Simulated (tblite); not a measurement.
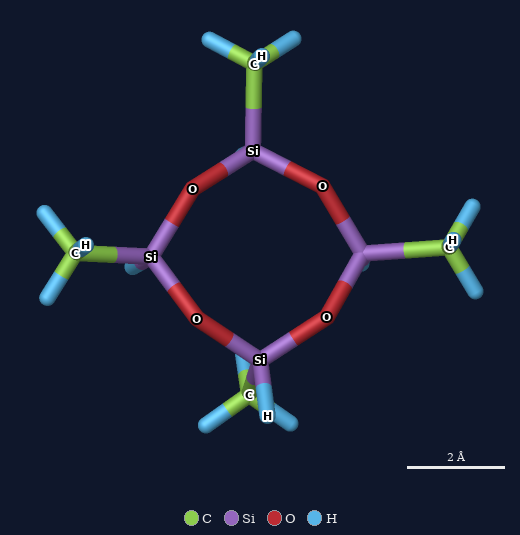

Fig. 1: The structure as given in the input (stick view, seen at a tilt).

**Geometry relaxation, with input and output: C4H16O4Si4**

The run: geometry relaxation of C4H16O4Si4. Method and program: GFN2-xTB geometry optimisation, gas phase (tblite 0.8.0).

The input:
```
{"job": {"xc": "GFN2-xTB", "basis": "xTB", "kind": "relax"}, "charge": 0, "multiplicity": 1}
C      3.120300    -0.914700     0.996700
Si     2.105300    -0.785600    -0.568900
O      0.805700    -1.800700    -0.553500
Si    -0.548500    -2.135300     0.336300
C     -1.327200    -3.749500    -0.156900
O     -1.629500    -0.888500     0.272000
Si    -1.793800     0.680300     0.782500
C     -3.552000     1.249800     0.690000
O     -0.776600     1.666100    -0.066700
Si     0.823200     2.027700    -0.209300
C      1.095500     3.605800    -1.151000
O      1.635600     0.756700    -0.897500
H      2.523500    -0.601300     1.880500
H      4.002500    -0.273600     0.940900
H      3.445800    -1.930300     1.168700
H      2.980000    -1.225800    -1.661200
H     -0.110200    -2.280300     1.757400
H     -1.669700    -3.711600    -1.202800
H     -0.614300    -4.570700    -0.072100
H     -2.184700    -3.980300     0.471400
H     -1.390800     0.740100     2.214300
H     -3.919500     1.228100    -0.345900
H     -4.205700     0.609300     1.294900
H     -3.668900     2.261300     1.058200
H      1.373700     2.222200     1.154700
H      0.706700     3.527400    -2.165700
H      2.165200     3.855600    -1.205700
H      0.587200     4.445300    -0.659200
```

The first line tells a small driver script what to run in tblite; the rest is the geometry in Å.

Run on 1 CPU thread, shared host.

Launch command:
```bash
OMP_NUM_THREADS=1 python <driver script> task.json out
```

The program's output:
```
step      E/eV     max force
  0   -1097.36090    1.680
  1   -1097.49530    0.457
  2   -1097.52871    0.423
  3   -1097.56530    0.400
  4   -1097.58762    0.377
  5   -1097.61048    0.324
  6   -1097.62650    0.271
  7   -1097.64182    0.249
  8   -1097.65463    0.265
  9   -1097.66415    0.154
 10   -1097.67149    0.182
 11   -1097.67931    0.180
 12   -1097.68840    0.208
 13   -1097.69686    0.174
 14   -1097.70252    0.122
 15   -1097.70646    0.119
 16   -1097.71113    0.166
 17   -1097.71686    0.190
 18   -1097.72133    0.131
 19   -1097.72376    0.085
 20   -1097.72563    0.078
 21   -1097.72789    0.097
 22   -1097.73081    0.119
 23   -1097.73372    0.111
 24   -1097.73606    0.118
 25   -1097.73816    0.109
 26   -1097.74080    0.118
 27   -1097.74421    0.124
 28   -1097.74750    0.119
 29   -1097.75001    0.130
 30   -1097.75207    0.114
 31   -1097.75467    0.131
 32   -1097.75907    0.159
 33   -1097.76593    0.209
 34   -1097.77497    0.208
 35   -1097.78463    0.219
 36   -1097.79294    0.157
 37   -1097.79893    0.147
 38   -1097.80395    0.125
 39   -1097.80788    0.156
 40   -1097.80997    0.118
 41   -1097.81180    0.098
 42   -1097.81326    0.071
 43   -1097.81526    0.069
 44   -1097.81661    0.073
 45   -1097.81806    0.068
 46   -1097.81905    0.070
 47   -1097.82003    0.081
 48   -1097.82121    0.080
 49   -1097.82278    0.086
 50   -1097.82469    0.089
 51   -1097.82670    0.096
 52   -1097.82857    0.081
 53   -1097.83043    0.098
 54   -1097.83259    0.088
 55   -1097.83514    0.105
 56   -1097.83819    0.181
 57   -1097.84093    0.202
 58   -1097.84354    0.162
 59   -1097.84501    0.091
 60   -1097.84615    0.076
 61   -1097.84696    0.084
 62   -1097.84812    0.094
 63   -1097.84931    0.076
 64   -1097.85057    0.070
 65   -1097.85162    0.071
 66   -1097.85251    0.058
 67   -1097.85327    0.068
 68   -1097.85402    0.065
 69   -1097.85459    0.051
 70   -1097.85492    0.039
 71   -1097.85492    0.039
 72   -1097.85506    0.023
 73   -1097.85527    0.034
 74   -1097.85536    0.035
 75   -1097.85552    0.022
 76   -1097.85561    0.020
 77   -1097.85569    0.027
 78   -1097.85576    0.030
 79   -1097.85582    0.019
 80   -1097.85587    0.013
 81   -1097.85592    0.016
 82   -1097.85596    0.018
 83   -1097.85600    0.013
 84   -1097.85603    0.013
 85   -1097.85608    0.025
 86   -1097.85614    0.031
 87   -1097.85620    0.025
 88   -1097.85623    0.012
 89   -1097.85625    0.012
 90   -1097.85627    0.014
 91   -1097.85629    0.015
 92   -1097.85631    0.012
 93   -1097.85633    0.009
 94   -1097.85635    0.011
 95   -1097.85637    0.019
 96   -1097.85641    0.026
 97   -1097.85647    0.021
 98   -1097.85651    0.014
 99   -1097.85654    0.009
100   -1097.85656    0.012
101   -1097.85658    0.013
102   -1097.85660    0.010
103   -1097.85663    0.011
104   -1097.85665    0.010
105   -1097.85667    0.010
106   -1097.85669    0.010
107   -1097.85671    0.008
108   -1097.85673    0.011
109   -1097.85676    0.013
110   -1097.85679    0.013
111   -1097.85682    0.013
112   -1097.85686    0.016
113   -1097.85692    0.023
114   -1097.85700    0.026
115   -1097.85709    0.024
116   -1097.85718    0.022
117   -1097.85728    0.022
118   -1097.85742    0.031
119   -1097.85759    0.035
120   -1097.85777    0.028
121   -1097.85794    0.028
122   -1097.85811    0.033
123   -1097.85835    0.041
124   -1097.85872    0.044
125   -1097.85926    0.035
126   -1097.85983    0.046
127   -1097.85999    0.055
128   -1097.86066    0.094
129   -1097.86131    0.056
130   -1097.86204    0.025
131   -1097.86227    0.021
132   -1097.86238    0.018
133   -1097.86247    0.014
134   -1097.86257    0.013
135   -1097.86264    0.013
136   -1097.86269    0.015
137   -1097.86274    0.020
138   -1097.86281    0.020
139   -1097.86297    0.018
140   -1097.86309    0.019
141   -1097.86321    0.017
142   -1097.86329    0.014
143   -1097.86337    0.014
144   -1097.86345    0.018
145   -1097.86353    0.017
146   -1097.86358    0.011
147   -1097.86362    0.010
148   -1097.86365    0.010
149   -1097.86369    0.011
150   -1097.86372    0.011
151   -1097.86376    0.012
152   -1097.86380    0.010
153   -1097.86382    0.008
154   -1097.86384    0.009
155   -1097.86386    0.009
156   -1097.86389    0.010
157   -1097.86394    0.014
158   -1097.86400    0.015
159   -1097.86405    0.013
160   -1097.86409    0.012
161   -1097.86414    0.012
162   -1097.86420    0.016
163   -1097.86427    0.018
164   -1097.86433    0.017
165   -1097.86439    0.016
166   -1097.86448    0.025
167   -1097.86460    0.031
168   -1097.86473    0.029
169   -1097.86483    0.022
170   -1097.86491    0.021
171   -1097.86499    0.025
172   -1097.86507    0.027
173   -1097.86515    0.021
174   -1097.86523    0.017
175   -1097.86531    0.017
176   -1097.86539    0.020
177   -1097.86546    0.023
178   -1097.86552    0.023
179   -1097.86559    0.021
180   -1097.86567    0.020
181   -1097.86574    0.018
182   -1097.86580    0.018
183   -1097.86587    0.018
184   -1097.86596    0.020
185   -1097.86606    0.020
186   -1097.86615    0.016
187   -1097.86622    0.013
188   -1097.86627    0.012
189   -1097.86632    0.019
190   -1097.86636    0.017
191   -1097.86640    0.012
192   -1097.86643    0.011
193   -1097.86644    0.009
194   -1097.86646    0.010
195   -1097.86647    0.009
196   -1097.86648    0.006
197   -1097.86649    0.005
198   -1097.86650    0.005
199   -1097.86651    0.004
200   -1097.86651    0.004
```

Trajectory as extended XYZ (Å, eV, eV/Å), 4 of the 12 frames kept, from step=0 to step=200:
```
28
Properties=species:S:1:pos:R:3:forces:R:3 step=0 energy=-1097.36090
C     3.1203   -0.9147    0.9967   -0.2830   0.5070   0.9510
Si    2.1053   -0.7856   -0.5689   -0.5920   0.0320  -0.6360
O     0.8057   -1.8007   -0.5535   -0.2270   0.2460   0.4480
Si   -0.5485   -2.1353    0.3363    0.7260   1.1710   0.5190
C    -1.3272   -3.7495   -0.1569   -0.3460  -0.4220  -0.8360
O    -1.6295   -0.8885    0.2720    0.3620   0.2870   0.2640
Si   -1.7938    0.6803    0.7825    1.5560  -0.6280   0.0910
C    -3.5520    1.2498    0.6900   -1.0420  -0.0760  -0.5640
O    -0.7766    1.6661   -0.0667    0.1010  -0.2630   0.3030
Si    0.8232    2.0277   -0.2093   -0.0030  -1.3010   0.6220
C     1.0955    3.6058   -1.1510    0.1010   0.6940  -0.4600
O     1.6356    0.7567   -0.8975   -0.2520   0.1260   0.5100
H     2.5235   -0.6013    1.8805    0.4670  -0.1800  -0.4790
H     4.0025   -0.2736    0.9409   -0.1860  -0.1540   0.0900
H     3.4458   -1.9303    1.1687    0.0740  -0.1000   0.0450
H     2.9800   -1.2258   -1.6612   -0.3830   0.1170  -0.1640
H    -0.1102   -2.2803    1.7574   -0.0850   0.1850  -0.3500
H    -1.6697   -3.7116   -1.2028    0.0550  -0.1760   0.4060
H    -0.6143   -4.5707   -0.0721   -0.1440   0.1880  -0.0250
H    -2.1847   -3.9803    0.4714    0.1040   0.0450  -0.1060
H    -1.3908    0.7401    2.2143    0.0710  -0.0770  -0.3520
H    -3.9195    1.2281   -0.3459   -0.0360   0.0310   0.3900
H    -4.2057    0.6093    1.2949    0.2450   0.1740  -0.2770
H    -3.6689    2.2613    1.0582    0.0700   0.0480  -0.0200
H     1.3737    2.2222    1.1547   -0.1510  -0.1610  -0.1810
H     0.7067    3.5274   -2.1657    0.1170   0.1670   0.0410
H     2.1652    3.8556   -1.2057   -0.4920  -0.1510  -0.0250
H     0.5872    4.4453   -0.6592    0.1730  -0.3270  -0.2030
28
Properties=species:S:1:pos:R:3:forces:R:3 step=72 energy=-1097.85506
C     3.4847   -1.0433    0.9225    0.0120  -0.0020  -0.0040
Si    2.1268   -0.7688   -0.3688    0.0000  -0.0060  -0.0120
O     0.8724   -1.7436   -0.0470   -0.0090   0.0110   0.0080
Si   -0.4921   -2.1427    0.7298   -0.0100   0.0090   0.0020
C    -1.4958   -3.2847   -0.3982    0.0070   0.0020  -0.0010
O    -1.3933   -0.8408    1.0686   -0.0160  -0.0010   0.0090
Si   -1.7530    0.7269    1.2525    0.0020  -0.0020   0.0000
C    -3.3321    1.1143    0.2781    0.0150  -0.0050   0.0100
O    -0.5609    1.6879    0.7269   -0.0120   0.0120   0.0050
Si    0.9018    2.0891    0.1606   -0.0120   0.0020  -0.0030
C     0.6726    3.2932   -1.2820    0.0050   0.0030  -0.0070
O     1.7108    0.7975   -0.3887   -0.0140  -0.0060   0.0070
H     3.1407   -0.7948    1.9237   -0.0190   0.0010  -0.0060
H     4.3537   -0.4283    0.7130    0.0130   0.0130  -0.0080
H     3.8105   -2.0783    0.9341   -0.0010  -0.0160   0.0010
H     2.4667   -1.0680   -1.7565    0.0050   0.0010   0.0150
H    -0.1137   -2.7137    2.0221    0.0020   0.0080  -0.0150
H    -1.7073   -2.8177   -1.3567   -0.0080   0.0000   0.0000
H    -0.9640   -4.2097   -0.5951    0.0140   0.0010   0.0030
H    -2.4446   -3.5426    0.0618    0.0020   0.0070  -0.0050
H    -1.8362    0.9498    2.6947   -0.0040  -0.0010  -0.0080
H    -3.2130    0.9310   -0.7872    0.0150  -0.0010   0.0150
H    -4.1591    0.5028    0.6262    0.0090   0.0030  -0.0050
H    -3.6174    2.1546    0.4032    0.0070  -0.0110  -0.0050
H     1.6436    2.6168    1.3052   -0.0050  -0.0060  -0.0080
H     0.1544    2.8295   -2.1172   -0.0100  -0.0070   0.0020
H     1.6279    3.6521   -1.6501    0.0210  -0.0090   0.0050
H     0.0948    4.1585   -0.9733   -0.0090  -0.0050   0.0040
28
Properties=species:S:1:pos:R:3:forces:R:3 step=127 energy=-1097.85999
C     3.5402   -1.0669    0.8713    0.0080  -0.0030   0.0140
Si    2.1069   -0.7572   -0.3276    0.0460  -0.0050   0.0290
O     0.8723   -1.7295    0.0638   -0.0090   0.0340  -0.0180
Si   -0.5067   -2.1319    0.8097   -0.0160  -0.0090   0.0020
C    -1.5482   -3.1379   -0.4100   -0.0230  -0.0170  -0.0450
O    -1.3363   -0.8330    1.3112    0.0290   0.0200  -0.0170
Si   -1.7425    0.7365    1.3476   -0.0320   0.0070  -0.0230
C    -3.1693    1.0389    0.1323    0.0060  -0.0020  -0.0140
O    -0.4995    1.7065    0.9688    0.0050  -0.0340  -0.0120
Si    0.8916    2.1095    0.2404   -0.0090   0.0190   0.0040
C     0.5477    3.2078   -1.2633   -0.0090   0.0110  -0.0460
O     1.7112    0.8125   -0.2750   -0.0340  -0.0200  -0.0120
H     3.2504   -0.8336    1.8938    0.0050  -0.0060  -0.0150
H     4.4014   -0.4525    0.6262   -0.0170  -0.0110  -0.0080
H     3.8568   -2.1052    0.8481   -0.0030   0.0130  -0.0060
H     2.3523   -1.0267   -1.7406    0.0140  -0.0070  -0.0070
H    -0.1438   -2.8387    2.0333    0.0130   0.0040   0.0420
H    -1.8439   -2.5497   -1.2759   -0.0020  -0.0050   0.0240
H    -1.0045   -4.0046   -0.7757    0.0070   0.0420   0.0320
H    -2.4527   -3.4991    0.0691   -0.0180   0.0090  -0.0140
H    -2.0234    1.0162    2.7540    0.0170  -0.0080  -0.0500
H    -2.8833    0.8040   -0.8915    0.0050   0.0030   0.0350
H    -4.0318    0.4269    0.3792    0.0200  -0.0140   0.0080
H    -3.4917    2.0757    0.1516    0.0270   0.0020   0.0090
H     1.6932    2.7373    1.2858    0.0070  -0.0040   0.0380
H    -0.1004    2.7178   -1.9865    0.0010   0.0110   0.0210
H     1.4674    3.4725   -1.7779   -0.0210  -0.0250   0.0420
H     0.0657    4.1319   -0.9597   -0.0170  -0.0050  -0.0130
28
Properties=species:S:1:pos:R:3:forces:R:3 step=200 energy=-1097.86651
C     3.5280   -1.0679    0.8552    0.0010   0.0000   0.0010
Si    2.0975   -0.7561   -0.3444   -0.0030   0.0000  -0.0020
O     0.8515   -1.7219    0.0308   -0.0020   0.0000  -0.0010
Si   -0.4933   -2.1279    0.8376    0.0020  -0.0010   0.0020
C    -1.6197   -3.0513   -0.3731    0.0020   0.0000   0.0010
O    -1.2617   -0.8312    1.4334   -0.0010  -0.0030   0.0000
Si   -1.7026    0.7272    1.3731    0.0010  -0.0020  -0.0020
C    -3.0171    0.9757    0.0300    0.0000   0.0000   0.0000
O    -0.4324    1.6927    1.0887    0.0010   0.0020   0.0010
Si    0.9023    2.1053    0.2670    0.0010   0.0010   0.0010
C     0.4389    3.1927   -1.2130    0.0010   0.0000   0.0000
O     1.6876    0.8112   -0.3100   -0.0020   0.0000  -0.0020
H     3.2416   -0.8371    1.8785   -0.0010   0.0010   0.0010
H     4.3885   -0.4547    0.6071    0.0020   0.0030   0.0010
H     3.8436   -2.1060    0.8274    0.0000  -0.0030   0.0010
H     2.3565   -1.0308   -1.7544    0.0010  -0.0010  -0.0030
H    -0.0897   -2.8726    2.0268    0.0010   0.0020  -0.0020
H    -1.8403   -2.4534   -1.2540   -0.0030   0.0000   0.0030
H    -1.1573   -3.9730   -0.7113   -0.0020   0.0000   0.0010
H    -2.5638   -3.3087    0.0968    0.0010  -0.0010  -0.0020
H    -2.0951    1.0428    2.7406   -0.0010   0.0000   0.0000
H    -2.6314    0.7171   -0.9538    0.0000   0.0010   0.0020
H    -3.8894    0.3559    0.2144    0.0010   0.0000   0.0000
H    -3.3493    2.0087   -0.0079    0.0000  -0.0010  -0.0020
H     1.7563    2.7283    1.2740    0.0000  -0.0010  -0.0010
H    -0.1585    2.6491   -1.9408   -0.0010   0.0010   0.0020
H     1.3243    3.5572   -1.7238    0.0010   0.0000   0.0010
H    -0.1359    4.0560   -0.8926    0.0010   0.0010  -0.0010
```

Results in brief:

```csv
quantity,value
outcome,converged
total energy,−1097.8665 eV
wall time,2.8 s
peak memory,0.22 GiB
```

Hardware: one thread of Arm Neoverse V2. The machine was shared with other jobs.
